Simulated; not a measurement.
## Simulated STM of Cu(211)

Aim: Tersoff-Hamann images and vacuum spectra of Cu(211).

Main program and level: unnamed code; plane-wave DFT, r2SCAN, built-in PAW, in the first sound run; inputs show where later runs differ.

## 1. Set-up

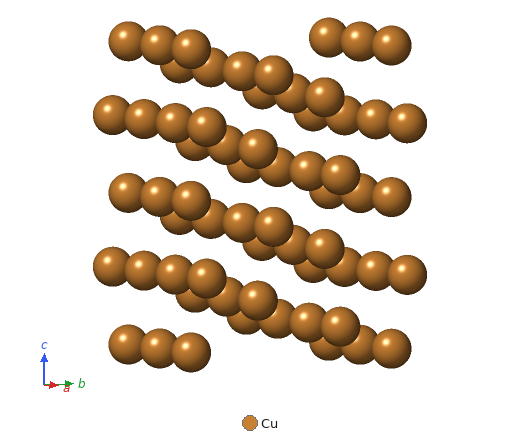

The cell as given, from the side, with the c axis up (copper orange). 3×1×1 cells are drawn. Some periodic images of atoms are drawn too.

The cell holds 13 atoms: 13 Cu. Its edges and angles: a = 2.553 Å, b = 6.253 Å, c = 25.843 Å, α = 90.0°, β = 90.0°, γ = 90.0°. Vacuum lies along c.

Structure file:

```cif
data_structure
_symmetry_space_group_name_H-M 'P 1'
_symmetry_Int_Tables_number 1
_cell_length_a 2.5527
_cell_length_b 6.2527
_cell_length_c 25.8427
_cell_angle_alpha 90.000
_cell_angle_beta 90.000
_cell_angle_gamma 90.000
_cell_volume 412.47
loop_
_atom_site_label
_atom_site_type_symbol
_atom_site_fract_x
_atom_site_fract_y
_atom_site_fract_z
_atom_site_occupancy
Cu1 Cu 0.50000 0.00000 0.32891 1
Cu2 Cu 0.00000 0.66667 0.35743 1
Cu3 Cu 0.50000 0.33333 0.38594 1
Cu4 Cu 0.00000 0.00000 0.41446 1
Cu5 Cu 0.50000 0.66667 0.44297 1
Cu6 Cu 0.00000 0.33333 0.47149 1
Cu7 Cu 0.50000 0.00000 0.50000 1
Cu8 Cu 0.00000 0.66667 0.52851 1
Cu9 Cu 0.50000 0.33333 0.55703 1
Cu10 Cu 0.00000 0.00000 0.58554 1
Cu11 Cu 0.50000 0.66667 0.61406 1
Cu12 Cu 0.00000 0.33333 0.64257 1
Cu13 Cu 0.50000 0.00000 0.67109 1
```

## 2. Relaxing the slab

The structure is relaxed first, because levels and dipoles at a surface follow the positions of the outer atoms.

input.yaml

```yaml
crystal:
  lattice:
    - [2.55265548, 0.0, 0.0]
    - [0.0, 6.25270342, 0.0]
    - [0.0, 0.0, 25.8426579714]
  atoms:
    - { symbol: Cu, position: [0.5, 0.0, 0.3289135355] }
    - { symbol: Cu, position: [0.0, 0.66666667, 0.3574279462] }
    - { symbol: Cu, position: [0.5, 0.33333333, 0.385942357] }
    - { symbol: Cu, position: [0.0, 0.0, 0.4144567677] }
    - { symbol: Cu, position: [0.5, 0.66666667, 0.4429711785] }
    - { symbol: Cu, position: [0.0, 0.33333333, 0.4714855892] }
    - { symbol: Cu, position: [0.5, 0.0, 0.5] }
    - { symbol: Cu, position: [0.0, 0.66666667, 0.5285144108] }
    - { symbol: Cu, position: [0.5, 0.33333333, 0.5570288215] }
    - { symbol: Cu, position: [0.0, 0.0, 0.5855432323] }
    - { symbol: Cu, position: [0.5, 0.66666667, 0.614057643] }
    - { symbol: Cu, position: [0.0, 0.33333333, 0.6425720538] }
    - { symbol: Cu, position: [0.5, 0.0, 0.6710864645] }
kpoints:
  mp_grid: { grid: [11, 5, 1] }
hamiltonian:
  xc: r2scan
scf:
  occupations: { method: fermi_dirac, width: 0.1 }
  convergence: { dr2_threshold: 1.0e-08 }
efield:
  axis: 3
  dipole_correction: true
  ramp_position: 0.97
  ramp_width: 0.06
relax:
  f_tol: 0.015
  max_steps: 90
  constraints: [{ sites: [0, 1, 2, 3] }]
output:
  write_potential: true
  write_density: true
  volumetric_format: npy
```

The run is started by

```
> dft run input.yaml --threads 4 --pin off --max-ram 12288MiB --backend cpu --events-out ev --progress --plain --runs-dir out
```

Numbers of over 12 decimals in the logs are rounded to 6 here.

The program printed:

```text
Engine: dft, aarch64-unknown-linux-gnu
Pseudopotentials: kind: paw
Pseudopotential: Cu, paw, valence charge 19, recommended cutoff 500 eV (meta_gga), Cu.paw
Functional definition: r2SCAN
  parameter k0 = 0.174
  parameter k1 = 0.065
  parameter a1 = 4.9479
  exchange = r2scan_x(k0 = k0, k1 = k1, a1 = a1)
  correlation = r2scan_c
Crystal: 13 atoms, lattice volume = 412.475 Å³
Basis set: ecut = 500 eV, 10553 PW (Γ), exchange–correlation on 80×192×768 points (64 copies of the dense FFT grid, shifted against one another)
Bands: 149, of which v1, the nominal top of the filled ones, is band 124 counted from 1 (123 counted from 0)
Symmetry: 2 space group operations
k-points: 18 of 55 (time reversal used)
Non-local potential: Cu, projectors of the file, l = 0: 3, l = 1: 2, l = 2: 3, l = 3: 1
PAW form: soft (Blöchl's): semilocal exchange-correlation on the pseudo side does not see the compensation charge
PAW frozen core: Cu, regenerated for the run's functional (the file was generated under x = pbe(κ = 0.804, μ = 0.219515), c = pbe(β = 0.066725))
PAW one-centre angular grid: Cu, 590 points (default); XC on 160 Gauss nodes
Initial density: superposition of atomic densities (neutral atoms: chi_scale 0, normalization atom), corrected by the library's trained network
Initial wavefunctions: pseudopotential atomic-orbital guess
Functional: x = r2scan, c = r2scan; τ floored in thin density (d = 2e-4 eV/Å³)
SCF iter   1: F=—  HF=-86202.630638 eV  |F-HF|=—  |Δ(HF+E_count)|=         —  Δρ=2.60e-2  dr2=1.59e0  dr2_τ=1.25e-2  ethr=1.77e-3  p=0.000 e·Å  D=2.79e-13 V/Å  ΔV_dip=-0.00 eV  dr2_dipole=3.91e-8  V_vac-E_F(+/−)=4.73/4.73 eV  ⟨swp⟩=6.8  Hψ=10854  notcnv=0  defer=174
efield: sawtooth ramp at fractional position 0.9700 (set: `efield.ramp_position`, or a place that a band, a saddle search or an elastic batch's reference lends), width 0.0600; the density the first Hamiltonian is built on has a dipole p = 0.000 e·Å; the dipole correction subtracts the counter field D = 2.79e-13 V/Å, which shifts the + side's vacuum level by -0.00 eV against the − side's; the planar-averaged density in the ramp window peaks in size at 5.1e-6 e/Å³
preconditioner: auto → LDOS  [metal: Δε(μ)=0.109 eV  Ē_g=8.869 eV  σ=0.100 eV  W_gap=0.26  n_scr=90 (ndim 8)  ℏωp=21.9 eV  f_vac=0.585  D(μ)=4.21/eV (n_scr^D=24)  β→1.0]
SCF iter   2: F=—  HF=-86205.079023 eV  |F-HF|=—  |Δ(HF+E_count)|=    2.45e0  Δρ=7.10e-2  dr2=1.15e1  dr2_τ=5.73e-2  ethr=6.45e-4  p=0.000 e·Å  D=4.28e-6 V/Å  ΔV_dip=-0.00 eV  dr2_dipole=7.84e-8  V_vac-E_F(+/−)=4.22/4.22 eV  ⟨swp⟩=3.0  Hψ=6834  notcnv=0  defer=252  recentre
SCF iter   3: F=—  HF=-86202.426867 eV  |F-HF|=—  |Δ(HF+E_count)|=    2.65e0  Δρ=8.60e-3  dr2=1.83e-1  dr2_τ=1.59e-3  ethr=6.45e-4  p=0.000 e·Å  D=2.46e-6 V/Å  ΔV_dip=-0.00 eV  dr2_dipole=1.28e-8  V_vac-E_F(+/−)=4.66/4.66 eV  ⟨swp⟩=3.0  Hψ=6560  notcnv=0  defer=236
SCF iter   4: F=—  HF=-86202.391579 eV  |F-HF|=—  |Δ(HF+E_count)|=   3.53e-2  Δρ=1.59e-3  dr2=1.15e-2  dr2_τ=4.07e-5  ethr=7.43e-5  p=-0.000 e·Å  D=-1.59e-7 V/Å  ΔV_dip=0.00 eV  dr2_dipole=9.13e-12  V_vac-E_F(+/−)=4.57/4.57 eV  ⟨swp⟩=2.1  Hψ=4464  notcnv=0  defer=242
SCF iter   5: F=—  HF=-86202.390603 eV  |F-HF|=—  |Δ(HF+E_count)|=   9.76e-4  Δρ=4.32e-4  dr2=3.30e-3  dr2_τ=8.45e-6  ethr=4.64e-6  p=0.000 e·Å  D=3.62e-7 V/Å  ΔV_dip=-0.00 eV  dr2_dipole=3.22e-11  V_vac-E_F(+/−)=4.56/4.56 eV  ⟨swp⟩=2.1  Hψ=3778  notcnv=0  defer=242
SCF iter   6: F=—  HF=-86202.391047 eV  |F-HF|=—  |Δ(HF+E_count)|=   4.44e-4  Δρ=5.76e-4  dr2=8.97e-4  dr2_τ=8.74e-6  ethr=1.34e-6  p=0.000 e·Å  D=4.46e-7 V/Å  ΔV_dip=-0.00 eV  dr2_dipole=2.28e-9  V_vac-E_F(+/−)=4.50/4.50 eV  ⟨swp⟩=2.0  Hψ=3751  notcnv=0  defer=242
SCF iter   7: F=—  HF=-86202.390956 eV  |F-HF|=—  |Δ(HF+E_count)|=   9.07e-5  Δρ=1.95e-4  dr2=1.22e-4  dr2_τ=9.99e-7  ethr=3.63e-7  p=0.000 e·Å  D=3.88e-7 V/Å  ΔV_dip=-0.00 eV  dr2_dipole=9.65e-11  V_vac-E_F(+/−)=4.51/4.51 eV  ⟨swp⟩=2.0  Hψ=3679  notcnv=0  defer=242
SCF iter   8: F=—  HF=-86202.390972 eV  |F-HF|=—  |Δ(HF+E_count)|=   1.59e-5  Δρ=7.16e-5  dr2=2.11e-5  dr2_τ=2.64e-7  ethr=4.93e-8  p=0.000 e·Å  D=1.46e-7 V/Å  ΔV_dip=-0.00 eV  dr2_dipole=7.36e-11  V_vac-E_F(+/−)=4.51/4.51 eV  ⟨swp⟩=2.2  Hψ=3732  notcnv=0  defer=242
SCF iter   9: F=—  HF=-86202.391035 eV  |F-HF|=—  |Δ(HF+E_count)|=   6.27e-5  Δρ=3.13e-5  dr2=5.41e-6  dr2_τ=4.99e-8  ethr=8.55e-9  p=0.000 e·Å  D=8.76e-8 V/Å  ΔV_dip=-0.00 eV  dr2_dipole=6.79e-13  V_vac-E_F(+/−)=4.50/4.50 eV  ⟨swp⟩=2.0  Hψ=3854  notcnv=0  defer=242
SCF iter  10: F=—  HF=-86202.391036 eV  |F-HF|=—  |Δ(HF+E_count)|=   9.28e-7  Δρ=1.53e-5  dr2=6.47e-7  dr2_τ=6.35e-9  ethr=2.19e-9  p=-0.000 e·Å  D=-4.67e-8 V/Å  ΔV_dip=0.00 eV  dr2_dipole=7.13e-14  V_vac-E_F(+/−)=4.50/4.50 eV  ⟨swp⟩=2.0  Hψ=3733  notcnv=0  defer=242
SCF iter  11: F=—  HF=-86202.391036 eV  |F-HF|=—  |Δ(HF+E_count)|=   1.63e-7  Δρ=4.99e-6  dr2=8.02e-8  dr2_τ=2.14e-9  ethr=2.62e-10  p=-0.000 e·Å  D=-8.57e-9 V/Å  ΔV_dip=0.00 eV  dr2_dipole=1.32e-12  V_vac-E_F(+/−)=4.50/4.50 eV  ⟨swp⟩=2.0  Hψ=3710  notcnv=0  defer=242
SCF iter  12: F=—  HF=-86202.391036 eV  |F-HF|=—  |Δ(HF+E_count)|=   8.73e-8  Δρ=2.68e-6  dr2=2.00e-8  dr2_τ=5.04e-10  ethr=3.25e-11  p=-0.000 e·Å  D=-2.02e-8 V/Å  ΔV_dip=0.00 eV  dr2_dipole=1.28e-13  V_vac-E_F(+/−)=4.50/4.50 eV  ⟨swp⟩=2.5  Hψ=3763  notcnv=0  defer=242
SCF iter  13: F=—  HF=-86202.391036 eV  |F-HF|=—  |Δ(HF+E_count)|=   5.15e-8  Δρ=2.99e-6  dr2=2.30e-8  dr2_τ=1.52e-10  ethr=4.05e-12  p=0.000 e·Å  D=1.21e-8 V/Å  ΔV_dip=-0.00 eV  dr2_dipole=4.41e-13  V_vac-E_F(+/−)=4.50/4.50 eV  ⟨swp⟩=9.3  Hψ=17831  notcnv=0
SCF iter  14: F=-86202.391036 eV  HF=-86202.391036 eV  |F-HF|=8.59e-10  |Δ(HF+E_count)|=   4.38e-9  Δρ=6.53e-7  dr2=1.52e-9  dr2_τ=1.24e-11  ethr=4.05e-12  p=-0.000 e·Å  D=-3.03e-9 V/Å  ΔV_dip=0.00 eV  dr2_dipole=2.24e-14  V_vac-E_F(+/−)=4.50/4.50 eV  ⟨swp⟩=6.9  Hψ=16271  notcnv=0
SCF 1 converged in 14 iterations: F = -86202.391036 eV  dr2 = 1.52e-9
  greatest PAW one-centre occupation: 1.000 electrons in one spin orbital (limit 2), on the Cu atom at site 0 (counted from 0), in its partial waves of l = 0
relax step   1: F+E_penalty+E_count = -86202.39103625 eV  Δ(F+E_penalty+E_count) = +0.000e0 eV  max|allowed force component| = 6.773e-1 eV/Å  Δτ_max = 0.0000 Å  (14 SCF iters, accepted)
Initial density: handed on by an earlier stage of this run
Initial wavefunctions: those handed on with the density
iter 1 solved again at ethr=1.56e-4 eV; its pass at ethr=3.10e-3 eV (dr2=3.86e-1 eV) is discarded
[...]
NSCF: frozen V_eff on 18 k-points
the band table was solved once a step of the walk had ended and its energy, with any forces and stress, was formed, with the checks that follow a solve (13795 applications of the Hamiltonian). They found nothing against the state; the energy, forces and stress were not computed again (output.eigenvalues in the input reference)
iter 1 solved again at ethr=1.00e-12 eV; its pass at ethr=3.10e-3 eV (dr2=1.69e-9 eV) is discarded
SCF iter   1: F=—  HF=-86202.489870 eV  |F-HF|=—  |Δ(HF+E_count)|=         —  Δρ=5.21e-7  dr2=1.70e-9  dr2_τ=1.40e-11  ethr=1.00e-12  p=-0.004 e·Å  D=-1.93e-3 V/Å  ΔV_dip=0.05 eV  dr2_dipole=1.69e-10  V_vac-E_F(+/−)=4.53/4.48 eV  ⟨swp⟩=1.3  Hψ=10561  notcnv=0
efield: sawtooth ramp at fractional position 0.9700 (kept from the solve that this one continues, or follows in the run), width 0.0600; the density the first Hamiltonian is built on has a dipole p = -0.004 e·Å; the dipole correction subtracts the counter field D = -1.93e-3 V/Å, which shifts the + side's vacuum level by +0.05 eV against the − side's; the planar-averaged density in the ramp window peaks in size at 2.9e-7 e/Å³
preconditioner: auto → LDOS  [metal: Δε(μ)=0.038 eV  Ē_g=8.762 eV  σ=0.100 eV  W_gap=0.09  n_scr=90 (ndim 8)  ℏωp=21.9 eV  f_vac=0.593  D(μ)=4.28/eV (n_scr^D=24)  β→1.0]
iter 2 met the thresholds in force, and the SCF goes on: an eigenvalue changes by 5.70 meV, over its tolerance of 3.16 meV (output.eigenvalues, Limitations)
SCF iter   2: F=-86202.489870 eV  HF=-86202.489870 eV  |F-HF|=1.89e-9  |Δ(HF+E_count)|=   1.35e-9  Δρ=1.13e-6  dr2=3.16e-9  dr2_τ=1.49e-11  ethr=1.00e-12  p=-0.004 e·Å  D=-1.93e-3 V/Å  ΔV_dip=0.05 eV  dr2_dipole=2.96e-11  V_vac-E_F(+/−)=4.53/4.48 eV  ⟨swp⟩=8.1  Hψ=15631  notcnv=0
iter 3 met the thresholds in force, and the SCF goes on: an eigenvalue changes by 3.85 meV, over its tolerance of 3.16 meV (output.eigenvalues, Limitations)
SCF iter   3: F=-86202.489870 eV  HF=-86202.489870 eV  |F-HF|=2.91e-10  |Δ(HF+E_count)|=  1.46e-11  Δρ=4.77e-7  dr2=7.38e-10  dr2_τ=3.59e-12  ethr=1.00e-12  p=-0.004 e·Å  D=-1.93e-3 V/Å  ΔV_dip=0.05 eV  dr2_dipole=3.21e-11  V_vac-E_F(+/−)=4.53/4.48 eV  ⟨swp⟩=6.2  Hψ=16483  notcnv=0
Mixer restart at iter 3: flushing history
SCF iter   4: F=-86202.489869 eV  HF=-86202.489870 eV  |F-HF|=5.25e-7  |Δ(HF+E_count)|=   1.41e-8  Δρ=3.58e-6  dr2=3.60e-7  dr2_τ=1.83e-10  ethr=1.00e-12  p=-0.004 e·Å  D=-1.93e-3 V/Å  ΔV_dip=0.05 eV  dr2_dipole=1.62e-7  V_vac-E_F(+/−)=4.53/4.48 eV  ⟨swp⟩=2.6  Hψ=4609  notcnv=0  κ⁻¹=1.0e0(r=1)
SCF iter   5: F=-86202.489870 eV  HF=-86202.489870 eV  |F-HF|=3.10e-8  |Δ(HF+E_count)|=   1.11e-8  Δρ=1.46e-6  dr2=2.17e-8  dr2_τ=2.29e-11  ethr=1.00e-12  p=-0.004 e·Å  D=-1.92e-3 V/Å  ΔV_dip=0.05 eV  dr2_dipole=9.49e-9  V_vac-E_F(+/−)=4.53/4.48 eV  ⟨swp⟩=2.1  Hψ=4522  notcnv=0  κ⁻¹=6.0e-3(r=2)
SCF iter   6: F=-86202.489870 eV  HF=-86202.489870 eV  |F-HF|=1.78e-9  |Δ(HF+E_count)|=   1.67e-9  Δρ=3.96e-7  dr2=1.79e-9  dr2_τ=3.05e-12  ethr=1.00e-12  p=-0.004 e·Å  D=-1.93e-3 V/Å  ΔV_dip=0.05 eV  dr2_dipole=1.66e-11  V_vac-E_F(+/−)=4.53/4.48 eV  ⟨swp⟩=6.9  Hψ=16807  notcnv=0
SCF 5 converged in 6 iterations: F = -86202.489870 eV  dr2 = 1.79e-9
NSCF: frozen V_eff on 18 k-points
the band table was solved once a step of the walk had ended and its energy, with any forces and stress, was formed, with the checks that follow a solve (10437 applications of the Hamiltonian). They found nothing against the state; the energy, forces and stress were not computed again (output.eigenvalues in the input reference)
WARN: The output density's exchange-correlation potential varies sharply where the density is thin. Do not read a vacuum level from v_tot or v_xc, or from such a field of the output density. On a cell that repeats whose density bears no net charge and no dipole along the vacuum's axis use v_es (v_loc + v_h of the components); under efield.dipole_correction with no amplitude use v_es + v_field, which holds any externa [...]
SCF converged after 6 iterations
an eigenvalue changed by more than its tolerance at an iteration that met the thresholds in force, so the SCF went on 2 times, its first undamped step at iteration 3: the last check found none over its tolerance
Free energy (F): -86202.489870 eV
Harris-Foulkes:  -86202.489870 eV  (|F-HF|=1.78e-9)
Internal energy: -86202.349998 eV  (E = F + TS)
E sigma→0 (E₀):  -86202.419934 eV
Entropy (-TS):   -0.139871 eV (-10.759 meV/atom)
Fermi energy:    3.380817 eV
Dipole field:    D = -0.001922 V/Å  (p = -0.004382 e·Å, saw-weighted, corrected)
Work function:   Φ+ = 4.5320 eV   Φ− = 4.4823 eV
Levels:          The Fermi level and band energies are counted from a zero that moves with the ramp; work functions are not
--- Per-component energies (eV) ---
  E_band       = -8258.627324
  E_kinetic    = 3894.668741
  E_local      = -659104.991177  (includes V_loc(G=0)·N_el)
  E_nonlocal   = 5159.294943
  E_hartree    = 324852.544014
  E_xc         = -1080.938460
  E_vxc        = -1608.905517  (∫ρ·V_xc dr)
  E_paw        = -21834.617073  (= ΣΔE_a)
  E_vpaw       = -6420.119436  (= ΣTr[D̂ρ^β])
  E_aug_tail   = 0.001881  (compensation charges beyond the density's cutoff)
  E_vtau       = 116.387448  (kinetic-family band-sum trace: ∫τ·v_τ [+ j·A + Jᵃ·Aᵃ] dr)
  E_efield     = 0.000004  (sawtooth field / dipole correction)
  E_vefield    = -0.031930  (∫n·V_field dr)
  E_ewald      = 261915.601532
  E_core_change = -3.914404  (= ΣΔE_core)
  E_smearing   = -0.139871  (= −TS)
  E_closure    = -0.000000  (closes the sum)
  Σ components = -86202.489870   (vs F -86202.489870, Δ=0.00e0)
--- Forces (eV/Å), atoms counted from 1 ---
  atom   1  Cu    -0.00000000    -0.17516283     0.66740362
  atom   2  Cu     0.00000000     0.12414702     0.05309819
  atom   3  Cu     0.00000000    -0.00230911    -0.27115939
  atom   4  Cu     0.00000000     0.04891493    -0.45487243
  atom   5  Cu     0.00000000     0.00091330    -0.00006209
  atom   6  Cu     0.00000000    -0.00019720    -0.00094226
  atom   7  Cu     0.00000000     0.00329439     0.00060378
  atom   8  Cu    -0.00000000    -0.00038148     0.00361923
  atom   9  Cu    -0.00000000    -0.00147749    -0.00511272
  atom  10  Cu    -0.00000000    -0.00114427     0.00486835
  atom  11  Cu    -0.00000000    -0.00112955     0.00050315
  atom  12  Cu     0.00000000    -0.00033854     0.00356975
  atom  13  Cu     0.00000000     0.00487178    -0.00152398
  max |Σ_I F_I| component: 6.80e-6 eV/Å
--- Band table (eV; the first three rows and the last of 18) ---
  k-point 0: bands = [... 120 lower, 1.7845, 1.8867, 1.8984, 2.1672, 2.1943, 2.7032, 3.1879, 3.4869, ... 21 higher]
  k-point 1: bands = [... 120 lower, 1.7859, 1.8692, 1.8827, 1.9604, 2.1207, 2.9928, 3.2560, 3.4465, ... 21 higher]
  k-point 2: bands = [... 120 lower, 1.7884, 1.8064, 1.8396, 1.8578, 2.5379, 2.7899, 3.2876, 3.7406, ... 21 higher]
  k-point 17: bands = [... 120 lower, 3.0616, 3.6084, 3.8531, 4.3802, 4.7143, 5.1425, 5.3544, 6.5545, ... 21 higher]
--- Relaxed structure (4 steps of the walk, 4 accepted, 0 SCFs on fresh bases) ---
  F+E_penalty+E_count = -86202.48986958 eV   max|allowed force component| = 5.114e-3 eV/Å
  atoms:
    - { symbol: Cu, position: [0.5, 0.0, 0.3289135355] }
    - { symbol: Cu, position: [0.0, 0.666667, 0.357428] }
    - { symbol: Cu, position: [0.5, 0.333333, 0.385942] }
    - { symbol: Cu, position: [0.0, 0.0, 0.4144567677] }
    - { symbol: Cu, position: [0.5, 0.663182, 0.441599] }
    - { symbol: Cu, position: [-6.220924675072816e-19, 0.331046, 0.470166] }
    - { symbol: Cu, position: [0.5, -0.00326851, 0.497584] }
    - { symbol: Cu, position: [-9.635395877575497e-19, 0.663124, 0.526133] }
    - { symbol: Cu, position: [0.5, 0.332241, 0.553922] }
    - { symbol: Cu, position: [-1.727343012612299e-18, -0.00635174, 0.580711] }
    - { symbol: Cu, position: [0.5, 0.664697, 0.611901] }
    - { symbol: Cu, position: [6.697655535095472e-19, 0.335796, 0.636858] }
    - { symbol: Cu, position: [0.5, 0.010745, 0.660548] }
```

Wall time 8.9 min (4 threads of Arm Neoverse V1, shared host); peak memory 3.1 GiB.

Relaxation path:

```
step  energy less that of the first step (eV)  largest force component (eV/Å)
   1                                   0.0000                          0.6773
   2                                  -0.0619                          0.4238
   3                                  -0.0977                          0.0832
   4                                  -0.0988                          0.0051
```

The run keeps the 2 symmetry operations that it works with, so distortions that break them were not tested.

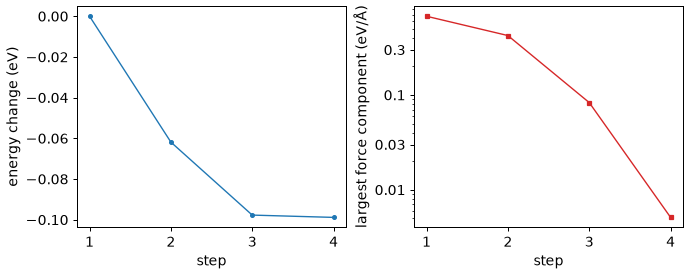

Energy and largest force along the relaxation.

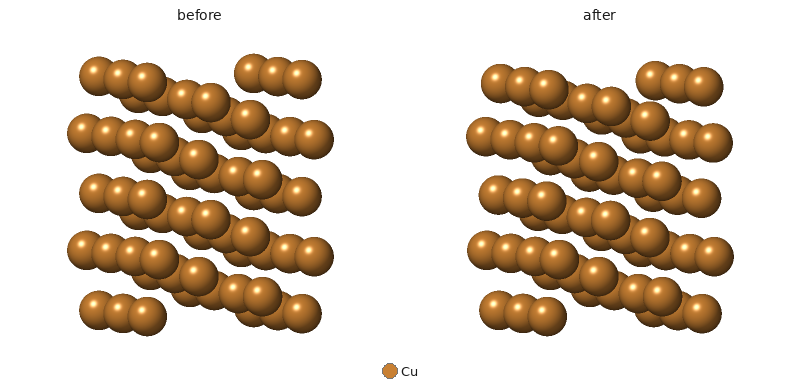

Before and after, at one scale.

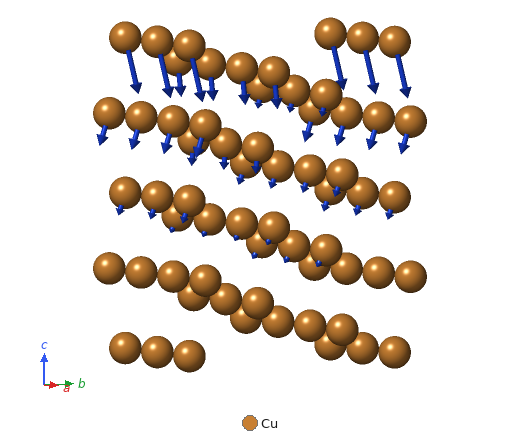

Displacements in the relaxation, exaggerated; the longest in the cell stands for 0.28 Å. 3×1×1 cells are drawn. Some periodic images of atoms are drawn too.

The atoms that moved most (Å):

```
atom     dx      dy      dz  length
Cu13  0.000   0.067  -0.272   0.281
Cu12  0.000   0.015  -0.148   0.148
Cu10  0.000  -0.040  -0.125   0.131
 Cu9  0.000  -0.007  -0.080   0.081
 Cu7  0.000  -0.020  -0.062   0.066
 Cu8  0.000  -0.022  -0.062   0.065
Cu11  0.000  -0.012  -0.056   0.057
 Cu5  0.000  -0.022  -0.035   0.042
```

This step gave:

```yaml
energy_at_zero_smearing: -86202.4199 eV
work_function_upper_face: 4.532 eV
work_function_lower_face: 4.482 eV
dipole_along_the_normal: -0.004382 e·Å
step_between_the_vacuum_levels: 0.04968 eV
```

The relaxation took 4 steps and lowered the energy by 0.099 eV; the largest force on the free atoms ends at 0.0051 eV/Å.

The work function of the upper face is 4.53 eV.

[end of part 1 of 3]

[Logs are printed without paths, hosts, clocks, repeated set-up lines and the standing remarks that a program may print on its own settings, such as how far it seeks lower states.]

[Hosts, paths, dates, database ids (printed as entryN), source tags and the programs' standing remarks are cut or masked in the printed files.]
